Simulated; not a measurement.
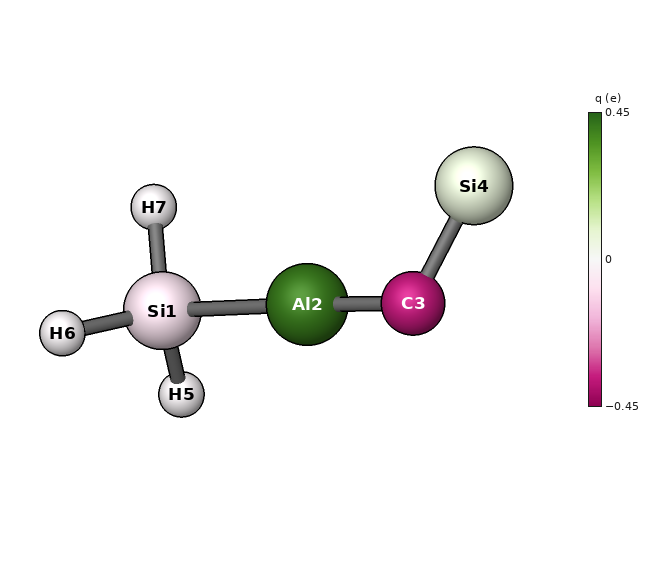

Atoms are coloured by their Mulliken charges. Computed geometry: PBE-D4/def2-SVP optimisation. No frequency run is at hand to confirm it as a minimum. Level of theory: RKS PBE-D4/def2-SVP.

Which atom carries the highest charge (most positive or least negative)?

Answer. Al2 (0.41 e).

And the lowest?

Answer. C3 (−0.36 e).

Give the Mulliken charges atom by atom.

```tsv
atom	value (e)
Si1	−0.07
Al2	0.41
C3	−0.36
Si4	0.06
H5	−0.01
H6	−0.01
H7	−0.01
```

Mulliken values depend strongly on the basis set and can even reverse the polarity of a bond.

The run behind this (7 atoms in its input) took 13 s of wall time on 2 threads of Arm Neoverse V1. The host was shared with other jobs. The program was a development build.
